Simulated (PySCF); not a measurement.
# C₃H₅AlBrF: core binding energies at several levels of theory, part 3 of 4

PySCF 2.14.0. Atoms count from 0.

### Step 6. X-ray photoelectron lines: HF, X2C

Job settings and geometry (Å):

```
{"job": {"kind": "xps", "xc": "HF"}, "charge": 0, "multiplicity": 1}
F      0.440964     1.383539    -0.752926
C      1.340327     0.794293     0.139991
C      1.009284    -0.391043     0.629518
C     -0.267380    -1.066774     0.234818
Al    -1.305472     0.264654    -0.804118
Br    -2.666436     1.579787     0.465112
H      2.199633     1.442445     0.297571
H      1.715800    -0.841629     1.336309
H     -0.804303    -1.403836     1.137503
H     -0.039222    -1.981193    -0.341899
H     -1.586265     0.191946    -2.357283
```

Level: delta-SCF UKS HF, pcX-2 on the ionised atom, pcseg-1 elsewhere, spin-free X2C.

Output:

```text
ground state, core basis on atom 0 (F), 157 functions
  cycle   1  E = -3055.23861150  |g| = 5.44e-01
  cycle   2  E = -3055.31964890  |g| = 2.53e-01
  cycle   3  E = -3055.33275545  |g| = 6.52e-02
  cycle   4  E = -3055.33419623  |g| = 1.91e-02
  cycle   5  E = -3055.33431348  |g| = 5.21e-03
  cycle   6  E = -3055.33433325  |g| = 1.88e-03
  cycle   7  E = -3055.33433652  |g| = 8.78e-04
  cycle   8  E = -3055.33433692  |g| = 2.03e-04
  E(ground) = -3055.33433692 Eh
hole in F 1s of atom 0
  cycle   1  E = -3028.93522871  |g| = 2.57e+00
  cycle   2  E = -3029.59946771  |g| = 1.19e+00
  cycle   3  E = -3029.84291357  |g| = 9.01e-02
  cycle   4  E = -3029.84544903  |g| = 2.64e-02
  cycle   5  E = -3029.84581396  |g| = 1.15e-02
  cycle   6  E = -3029.84594479  |g| = 3.79e-03
  cycle   7  E = -3029.84595884  |g| = 1.09e-03
  cycle   8  E = -3029.84596078  |g| = 6.80e-04
  cycle   9  E = -3029.84596217  |g| = 5.58e-04
  cycle  10  E = -3029.84596387  |g| = 4.83e-04
  E(ion) = -3029.84596387 Eh   <S^2> = 0.7618   hole on atom = 1.000   binding energy = 693.574 eV
ground state, core basis on atom 1 (C), 157 functions
  cycle   1  E = -3055.28573967  |g| = 6.60e-02
  cycle   2  E = -3055.28617630  |g| = 4.07e-02
  cycle   3  E = -3055.28642698  |g| = 3.29e-03
  cycle   4  E = -3055.28643147  |g| = 8.72e-04
  cycle   5  E = -3055.28643189  |g| = 3.80e-04
  E(ground) = -3055.28643189 Eh
hole in C 1s of atom 1
  cycle   1  E = -3043.93402980  |g| = 1.49e+00
  cycle   2  E = -3044.23833026  |g| = 8.88e-01
  cycle   3  E = -3044.49287673  |g| = 1.45e-01
  cycle   4  E = -3044.50279945  |g| = 4.62e-02
  cycle   5  E = -3044.50431070  |g| = 2.33e-02
  cycle   6  E = -3044.50535636  |g| = 1.44e-02
  cycle   7  E = -3044.50681664  |g| = 1.82e-02
  cycle   8  E = -3044.50798121  |g| = 2.70e-02
  cycle   9  E = -3044.50608943  |g| = 1.47e-02
  cycle  10  E = -3044.50632555  |g| = 1.46e-02
  cycle  11  E = -3044.50650253  |g| = 9.23e-03
  cycle  12  E = -3044.50654053  |g| = 3.49e-03
  cycle  13  E = -3044.50654393  |g| = 1.13e-03
  cycle  14  E = -3044.50654431  |g| = 4.07e-04
  E(ion) = -3044.50654431 Eh   <S^2> = 0.8489   hole on atom = 1.000   binding energy = 293.336 eV
ground state, core basis on atom 2 (C), 157 functions
  cycle   1  E = -3055.28437248  |g| = 2.84e-02
  cycle   2  E = -3055.28447105  |g| = 7.03e-03
  cycle   3  E = -3055.28448144  |g| = 3.77e-03
  cycle   4  E = -3055.28448478  |g| = 4.77e-04
  E(ground) = -3055.28448478 Eh
hole in C 1s of atom 2
  cycle   1  E = -3044.00041513  |g| = 1.50e+00
  cycle   2  E = -3044.29553986  |g| = 8.94e-01
  cycle   3  E = -3044.55825490  |g| = 1.42e-01
  cycle   4  E = -3044.56790684  |g| = 4.12e-02
  cycle   5  E = -3044.56938398  |g| = 2.44e-02
  cycle   6  E = -3044.57107229  |g| = 1.96e-02
  cycle   7  E = -3044.57254844  |g| = 1.74e-02
  cycle   8  E = -3044.57482843  |g| = 1.83e-02
  cycle   9  E = -3044.57708617  |g| = 4.70e-02
  cycle  10  E = -3044.57812386  |g| = 6.58e-02
  cycle  11  E = -3044.57685704  |g| = 3.93e-02
  cycle  12  E = -3044.57663083  |g| = 3.23e-02
  cycle  13  E = -3044.57737375  |g| = 4.65e-02
  cycle  14  E = -3044.57631951  |g| = 4.95e-02
  cycle  15  E = -3044.57567769  |g| = 6.93e-02
  cycle  16  E = -3044.57908788  |g| = 5.14e-02
  cycle  17  E = -3044.57847027  |g| = 6.93e-02
  cycle  18  E = -3044.57682103  |g| = 2.52e-02
  cycle  19  E = -3044.57708497  |g| = 1.07e-02
  cycle  20  E = -3044.57701270  |g| = 1.17e-02
  cycle  21  E = -3044.57737372  |g| = 1.20e-02
  cycle  22  E = -3044.57702656  |g| = 1.09e-02
  cycle  23  E = -3044.57707562  |g| = 2.52e-03
  cycle  24  E = -3044.57700789  |g| = 5.00e-03
  cycle  25  E = -3044.57700106  |g| = 1.70e-03
  cycle  26  E = -3044.57699933  |g| = 3.86e-04
  E(ion) = -3044.57699933 Eh   <S^2> = 1.0689   hole on atom = 1.000   binding energy = 291.366 eV
ground state, core basis on atom 3 (C), 157 functions
  cycle   1  E = -3055.28270867  |g| = 2.79e-02
  cycle   2  E = -3055.28281510  |g| = 5.16e-03
  cycle   3  E = -3055.28282318  |g| = 2.45e-03
  cycle   4  E = -3055.28282474  |g| = 5.05e-04
  cycle   5  E = -3055.28282488  |g| = 2.43e-04
  E(ground) = -3055.28282488 Eh
hole in C 1s of atom 3
  cycle   1  E = -3044.05686777  |g| = 1.50e+00
  cycle   2  E = -3044.40960459  |g| = 7.85e-01
  cycle   3  E = -3044.61624618  |g| = 1.07e-01
  cycle   4  E = -3044.62121025  |g| = 2.36e-02
  cycle   5  E = -3044.62171277  |g| = 1.45e-02
  cycle   6  E = -3044.62206820  |g| = 7.87e-03
  cycle   7  E = -3044.62221876  |g| = 3.09e-03
  cycle   8  E = -3044.62224375  |g| = 1.93e-03
  cycle   9  E = -3044.62225584  |g| = 1.73e-03
  cycle  10  E = -3044.62226558  |g| = 1.69e-03
  cycle  11  E = -3044.62227856  |g| = 1.67e-03
  cycle  12  E = -3044.62230517  |g| = 1.65e-03
  cycle  13  E = -3044.62242337  |g| = 1.53e-03
  cycle  14  E = -3044.62257437  |g| = 1.27e-03
  cycle  15  E = -3044.62245953  |g| = 1.84e-03
  cycle  16  E = -3044.62247574  |g| = 1.79e-03
  cycle  17  E = -3044.62249927  |g| = 1.72e-03
  cycle  18  E = -3044.62259734  |g| = 1.11e-03
  cycle  19  E = -3044.62258930  |g| = 8.00e-04
  cycle  20  E = -3044.62259484  |g| = 4.03e-04
  E(ion) = -3044.62259484 Eh   <S^2> = 0.8527   hole on atom = 1.000   binding energy = 290.080 eV
ground state, core basis on atom 4 (Al), 168 functions
  cycle   1  E = -3055.32687361  |g| = 6.39e-02
  cycle   2  E = -3055.32708340  |g| = 8.00e-03
  cycle   3  E = -3055.32709606  |g| = 3.57e-03
  cycle   4  E = -3055.32709956  |g| = 7.26e-04
  cycle   5  E = -3055.32709977  |g| = 2.18e-04
  E(ground) = -3055.32709977 Eh
hole in Al 1s of atom 4
  cycle   1  E = -2996.71433155  |g| = 3.96e+00
  cycle   2  E = -2997.60132069  |g| = 9.78e-01
  cycle   3  E = -2997.70257385  |g| = 9.91e-02
  cycle   4  E = -2997.70666674  |g| = 3.05e-02
  cycle   5  E = -2997.70726469  |g| = 6.33e-03
  cycle   6  E = -2997.70731903  |g| = 2.50e-03
  cycle   7  E = -2997.70732857  |g| = 1.43e-03
  cycle   8  E = -2997.70733259  |g| = 5.86e-04
  cycle   9  E = -2997.70733352  |g| = 2.84e-04
  E(ion) = -2997.70733352 Eh   <S^2> = 0.7542   hole on atom = 1.000   binding energy = 1567.914 eV
hole in Al 2p of atom 4
  cycle   1  E = -3052.10815103  |g| = 1.07e+00
  cycle   2  E = -3052.34541726  |g| = 3.61e-01
  cycle   3  E = -3052.37677105  |g| = 4.51e-02
  cycle   4  E = -3052.37792032  |g| = 1.51e-02
  cycle   5  E = -3052.37811930  |g| = 4.36e-03
  cycle   6  E = -3052.37815044  |g| = 1.88e-03
  cycle   7  E = -3052.37815540  |g| = 9.45e-04
  cycle   8  E = -3052.37815703  |g| = 3.68e-04
  E(ion) = -3052.37815703 Eh   <S^2> = 0.7532   hole on atom = 1.003   binding energy = 80.245 eV
  2p3/2 = 80.067 eV   2p1/2 = 80.470 eV
```

Run time: 48 s. Hardware: 1 thread of Arm Neoverse V1, shared host; peak memory 0.66 GiB.

The holes in one table. −ε is the ground-state orbital energy:

```
       hole  stands for                   environment  ΔSCF (eV; 2p as the shell's mean)  −ε (eV)   ⟨S²⟩
  F1s on F0          F0                                                           693.57    718.4  0.762
  C1s on C1          C1         alkene CH bonded to F                             293.34    308.9  0.849
  C1s on C2          C2                     alkene CH                  291.37 (doubtful)    307.1  1.069
  C1s on C3          C3  allylic sp3 CH2 bonded to Al                  290.08 (doubtful)    305.5  0.853
Al1s on Al4         Al4                                                          1567.91   1594.9  0.754
Al2p on Al4         Al4                                                            80.20     87.5  0.753
```

Doubtful: the ion did not converge, its hole moved, or its ⟨S²⟩ is well above 0.75. Rows just under that mark are hardly safer.

With the spin-orbit splitting: Al4 2p3/2 80.07, 2p1/2 80.47 eV. The table gives each 2p level as the mean over the whole 2p shell (two parts 2p3/2, one part 2p1/2), which differs a little from the single hole in the log.

### Step 7. X-ray photoelectron lines: SCAN, X2C

The job, as its differences from that of step 6:

```diff
@@ -1,2 +1,2 @@
-{"job": {"kind": "xps", "xc": "HF"}, "charge": 0, "multiplicity": 1}
+{"job": {"kind": "xps", "basis": "pcX-1"}, "charge": 0, "multiplicity": 1}
 F      0.440964     1.383539    -0.752926
```

Method: delta-SCF UKS SCAN, pcX-1 on the ionised atom, pcseg-1 elsewhere, spin-free X2C.

Output:

```text
ground state, core basis on atom 0 (F), 136 functions
  cycle   1  E = -3058.59138162  |g| = 5.82e-01
  cycle   2  E = -3058.49078311  |g| = 8.42e-01
  cycle   3  E = -3058.65947029  |g| = 1.89e-01
  cycle   4  E = -3058.66891522  |g| = 6.40e-02
  cycle   5  E = -3058.66975245  |g| = 2.06e-02
  cycle   6  E = -3058.66981579  |g| = 7.49e-03
  cycle   7  E = -3058.66982879  |g| = 1.43e-03
  cycle   8  E = -3058.66982820  |g| = 6.23e-04
  cycle   9  E = -3058.66982681  |g| = 1.29e-04
  E(ground) = -3058.84782767 Eh
hole in F 1s of atom 0
  cycle   1  E = -3032.24154047  |g| = 2.58e+00
  cycle   2  E = -3030.10537673  |g| = 2.65e+00
  cycle   3  E = -3032.29642499  |g| = 1.11e+00
  cycle   4  E = -3033.03359997  |g| = 4.39e-01
  cycle   5  E = -3033.08873035  |g| = 2.89e-01
  cycle   6  E = -3033.13462015  |g| = 6.38e-02
  cycle   7  E = -3033.13681203  |g| = 1.37e-02
  cycle   8  E = -3033.13692445  |g| = 5.72e-03
  cycle   9  E = -3033.13694255  |g| = 2.23e-03
  cycle  10  E = -3033.13694482  |g| = 6.64e-04
  cycle  11  E = -3033.13694538  |g| = 2.83e-04
  E(ion) = -3033.32080309 Eh   <S^2> = 0.7570   hole on atom = 1.000   binding energy = 694.626 eV
ground state, core basis on atom 1 (C), 136 functions
  cycle   1  E = -3058.67119453  |g| = 3.37e-02
  cycle   2  E = -3058.67070485  |g| = 5.40e-02
  cycle   3  E = -3058.67135413  |g| = 1.25e-02
  cycle   4  E = -3058.67139732  |g| = 4.12e-03
  cycle   5  E = -3058.67140057  |g| = 6.65e-04
  cycle   6  E = -3058.67139986  |g| = 1.41e-04
  E(ground) = -3058.84714061 Eh
hole in C 1s of atom 1
  cycle   1  E = -3047.32201702  |g| = 1.50e+00
  cycle   2  E = -3041.63174179  |g| = 2.84e+00
  cycle   3  E = -3047.36810721  |g| = 9.51e-01
  cycle   4  E = -3047.77281570  |g| = 5.13e-01
  cycle   5  E = -3047.87356047  |g| = 2.15e-01
  cycle   6  E = -3047.88960555  |g| = 5.15e-02
  cycle   7  E = -3047.89037125  |g| = 2.93e-02
  cycle   8  E = -3047.89083991  |g| = 7.96e-03
  cycle   9  E = -3047.89087572  |g| = 3.01e-03
  cycle  10  E = -3047.89088347  |g| = 1.29e-03
  cycle  11  E = -3047.89088773  |g| = 6.16e-04
  cycle  12  E = -3047.89088743  |g| = 3.11e-04
  E(ion) = -3048.06681947 Eh   <S^2> = 0.7826   hole on atom = 1.000   binding energy = 293.347 eV
ground state, core basis on atom 2 (C), 136 functions
  cycle   1  E = -3058.67159250  |g| = 5.26e-02
  cycle   2  E = -3058.66916488  |g| = 1.08e-01
  cycle   3  E = -3058.67221025  |g| = 9.96e-03
  cycle   4  E = -3058.67222506  |g| = 6.49e-03
  cycle   5  E = -3058.67223366  |g| = 1.26e-03
  cycle   6  E = -3058.67223414  |g| = 4.35e-04
  E(ground) = -3058.84777349 Eh
hole in C 1s of atom 2
  cycle   1  E = -3047.38724293  |g| = 1.51e+00
  cycle   2  E = -3045.06382976  |g| = 2.25e+00
  cycle   3  E = -3047.68520418  |g| = 6.37e-01
  cycle   4  E = -3047.86935499  |g| = 4.27e-01
  cycle   5  E = -3047.93968377  |g| = 1.81e-01
  cycle   6  E = -3047.95533927  |g| = 4.89e-02
  cycle   7  E = -3047.95665312  |g| = 1.73e-02
  cycle   8  E = -3047.95688926  |g| = 8.12e-03
  cycle   9  E = -3047.95696510  |g| = 6.09e-03
  cycle  10  E = -3047.95702412  |g| = 3.13e-03
  cycle  11  E = -3047.95705314  |g| = 1.74e-03
  cycle  12  E = -3047.95706112  |g| = 6.17e-04
  cycle  13  E = -3047.95706308  |g| = 3.05e-04
  E(ion) = -3048.13245604 Eh   <S^2> = 0.8177   hole on atom = 1.000   binding energy = 291.579 eV
ground state, core basis on atom 3 (C), 136 functions
  cycle   1  E = -3058.67082963  |g| = 4.34e-02
  cycle   2  E = -3058.67015286  |g| = 6.56e-02
  cycle   3  E = -3058.67120007  |g| = 1.35e-02
  cycle   4  E = -3058.67124026  |g| = 5.84e-03
  cycle   5  E = -3058.67124613  |g| = 8.05e-04
  cycle   6  E = -3058.67124681  |g| = 2.21e-04
  E(ground) = -3058.84642187 Eh
hole in C 1s of atom 3
  cycle   1  E = -3047.43320436  |g| = 1.51e+00
  cycle   2  E = -3046.69748605  |g| = 1.82e+00
  cycle   3  E = -3047.91696470  |g| = 4.24e-01
  cycle   4  E = -3047.94615060  |g| = 3.30e-01
  cycle   5  E = -3048.00272817  |g| = 7.18e-02
  cycle   6  E = -3048.00492102  |g| = 2.78e-02
  cycle   7  E = -3048.00532238  |g| = 8.66e-03
  cycle   8  E = -3048.00535308  |g| = 3.97e-03
  cycle   9  E = -3048.00536474  |g| = 1.61e-03
  cycle  10  E = -3048.00537048  |g| = 9.63e-04
  cycle  11  E = -3048.00537011  |g| = 5.25e-04
  cycle  12  E = -3048.00537380  |g| = 3.11e-04
  E(ion) = -3048.17921111 Eh   <S^2> = 0.7684   hole on atom = 1.000   binding energy = 290.270 eV
ground state, core basis on atom 4 (Al), 148 functions
  cycle   1  E = -3058.74491741  |g| = 1.57e-01
  cycle   2  E = -3058.74475964  |g| = 5.60e-02
  cycle   3  E = -3058.74470475  |g| = 4.71e-02
  cycle   4  E = -3058.74524035  |g| = 1.69e-02
  cycle   5  E = -3058.74530638  |g| = 5.64e-03
  cycle   6  E = -3058.74531527  |g| = 3.33e-04
  E(ground) = -3058.88578353 Eh
hole in Al 1s of atom 4
  cycle   1  E = -3000.14245321  |g| = 3.97e+00
  cycle   2  E = -2999.89201669  |g| = 2.17e+00
  cycle   3  E = -3000.60216492  |g| = 8.55e-01
  cycle   4  E = -3001.08107167  |g| = 3.33e-01
  cycle   5  E = -3001.12755523  |g| = 2.15e-01
  cycle   6  E = -3001.14544216  |g| = 6.00e-02
  cycle   7  E = -3001.14699915  |g| = 2.01e-02
  cycle   8  E = -3001.14720907  |g| = 7.12e-03
  cycle   9  E = -3001.14723343  |g| = 2.04e-03
  cycle  10  E = -3001.14723464  |g| = 8.48e-04
  cycle  11  E = -3001.14723643  |g| = 1.88e-04
  E(ion) = -3001.28976371 Eh   <S^2> = 0.7520   hole on atom = 1.000   binding energy = 1567.268 eV
hole in Al 2p of atom 4
  cycle   1  E = -3055.47908408  |g| = 1.07e+00
  cycle   2  E = -3055.19330116  |g| = 1.12e+00
  cycle   3  E = -3055.65614019  |g| = 3.67e-01
  cycle   4  E = -3055.75520266  |g| = 9.09e-02
  cycle   5  E = -3055.75645081  |g| = 8.25e-02
  cycle   6  E = -3055.75915353  |g| = 1.84e-02
  cycle   7  E = -3055.75929076  |g| = 9.05e-03
  cycle   8  E = -3055.75933431  |g| = 2.53e-03
  cycle   9  E = -3055.75933619  |g| = 8.08e-04
  cycle  10  E = -3055.75933844  |g| = 2.48e-04
  E(ion) = -3055.90461457 Eh   <S^2> = 0.7515   hole on atom = 1.003   binding energy = 81.122 eV
  2p3/2 = 80.713 eV   2p1/2 = 81.244 eV
```

Run time: 32 s. Hardware: 1 thread of Arm Neoverse V1, shared host; peak memory 0.53 GiB.

The holes in one table. −ε is the ground-state orbital energy:

```
       hole  stands for                   environment  ΔSCF (eV; 2p as the shell's mean)  −ε (eV)   ⟨S²⟩
  F1s on F0          F0                                                           694.63    668.6  0.757
  C1s on C1          C1         alkene CH bonded to F                             293.35    276.5  0.783
  C1s on C2          C2                     alkene CH                             291.58    274.7  0.818
  C1s on C3          C3  allylic sp3 CH2 bonded to Al                             290.27    273.4  0.768
Al1s on Al4         Al4                                                          1567.27   1518.6  0.752
Al2p on Al4         Al4                                                            80.89     71.1  0.752
```

With the spin-orbit splitting: Al4 2p3/2 80.71, 2p1/2 81.24 eV. The table gives each 2p level as the mean over the whole 2p shell (two parts 2p3/2, one part 2p1/2), which differs a little from the single hole in the log.

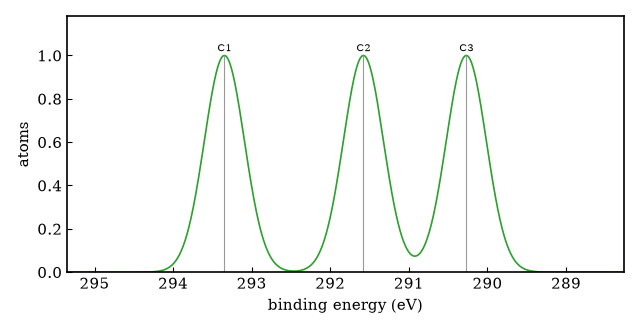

The C1s photoelectron lines, weighted by the number of atoms. Lines are broadened to a width of 0.60 eV (Gaussian).

[end of part 3 of 4]
